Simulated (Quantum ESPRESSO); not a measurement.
# FePt (c/a = 1.262): magnetocrystalline anisotropy

Wanted: the anisotropy energy of FePt (c/a = 1.262) and its cost.

Method: PBE; plane waves with PseudoDojo 0.4.1 SR PBE standard potentials, then spin–orbit coupling on the fully relativistic files of the same set, in Quantum ESPRESSO 7.5.

## Step 1: The structure

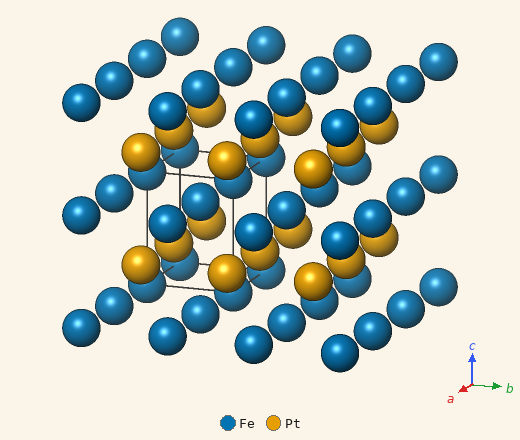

Start, viewed slightly off an axis; iron blue, platinum orange. 3×3×2 cells are drawn. Some periodic images of atoms are drawn too.

Structure file:

```cif
data_structure
_symmetry_space_group_name_H-M 'P 1'
_symmetry_Int_Tables_number 1
_cell_length_a 2.7945
_cell_length_b 2.7945
_cell_length_c 3.5274
_cell_angle_alpha 90.000
_cell_angle_beta 90.000
_cell_angle_gamma 90.000
_cell_volume 27.55
loop_
_atom_site_label
_atom_site_type_symbol
_atom_site_fract_x
_atom_site_fract_y
_atom_site_fract_z
_atom_site_occupancy
Fe1 Fe 0.00000 0.00000 0.00000 1
Pt2 Pt 0.50000 0.50000 0.50000 1
```

The lattice constants were typed from memory of published values and not checked against a source; the cell is strained from them at fixed volume.

## Step 2: Collinear run on scalar-relativistic files

pw.in

```
&CONTROL
  calculation = 'scf'
  prefix = 'pwscf'
  outdir = './tmp'
  pseudo_dir = './pseudo'
  disk_io = 'low'
/
&SYSTEM
  ibrav = 0
  celldm(1) = 8
  nat = 2
  ntyp = 2
  ecutwfc = 76
  nbnd = 26
  occupations = 'smearing'
  smearing = 'fd'
  degauss = 0.00367493
  nspin = 2
  starting_magnetization(1) = 0.175
  starting_magnetization(2) = 0
/
&ELECTRONS
  conv_thr = 4d-11
  electron_maxstep = 150
  mixing_beta = 0.3
/
ATOMIC_SPECIES
Fe     55.8450 Fe.upf
Pt    195.0840 Pt.upf
CELL_PARAMETERS alat
   0.6601132244601    0.0000000000000    0.0000000000000
   0.0000000000000    0.6601132244601    0.0000000000000
   0.0000000000000    0.0000000000000    0.8332156807123
ATOMIC_POSITIONS crystal
Fe      0.0000000000    0.0000000000    0.0000000000
Pt      0.5000000000    0.5000000000    0.5000000000
K_POINTS automatic
10 10 10 0 0 0
```

On the command line:

```sh
$ OMP_NUM_THREADS=1 mpirun -n 4 pw.x -nk 4 -in pw.in > pw.out
```

The runs that follow: one pass along [001] on 10×10×10; one pass along [100] on 10×10×10; one pass along [001] on 14×14×14; one pass along [100] on 14×14×14; the smearing term; side by side.

What does the calculation give for the energy along [100] less [001]?

On 14×14×14, leaving out the smearing term would shift a difference by 0.25 meV, against 1.2 meV for the largest. On this mesh the moments prefer [001] among the axes tried. By the force theorem the difference for the second axis goes 0.89 meV on 10×10×10 and 1.2 meV on 14×14×14, so it has not settled with the mesh.

- state: ferromagnetic
- largest spin moment: 3.06 μB
- energy along [100] less [001] (force theorem): 1.20 meV a primitive cell, 7.0 MJ/m³

Shape anisotropy is not included. The moments were started parallel in the primitive cell; if the crystal orders otherwise, its anisotropy is another. The cutoff lies under the 90 Ry that these files are usually run at.

Measured cost of this study's runs, whether or not they are used above (Quantum ESPRESSO's pw.x, FePt, 2 atoms, cutoff 1034 eV), all on 4 MPI ranks of Arm Neoverse V1, shared host:

| run | level | k-mesh | runs | wall time |
| --- | --- | --- | --- | --- |
| SCF | PBE, spin-polarised | 10×10×10 | 2 | 61 to 63 s each |
| states at fixed density | PBE, spin-orbit | 10×10×10 | 2 | 94 s to 2.6 min each |
| states at fixed density | PBE, spin-orbit | 14×14×14 | 2 | 3.5 to 6.2 min each |

Each time is that of one step. Some steps read the files of earlier runs, which need not all be listed here.

[Logs and program files are shortened in this print: banners, set-up blocks, solver, clock and traceback lines can be left out without a mark of their own.]

[Logs are printed without paths, hosts, clocks, repeated set-up lines and the standing remarks that a program may print on its own settings, such as how far it seeks lower states.]

[Hosts, paths, dates, database ids (printed as entryN), source tags and the programs' standing remarks are cut or masked in the printed files.]

[Where a cell is said to come from a database of computed structures, the database is the Materials Project.]
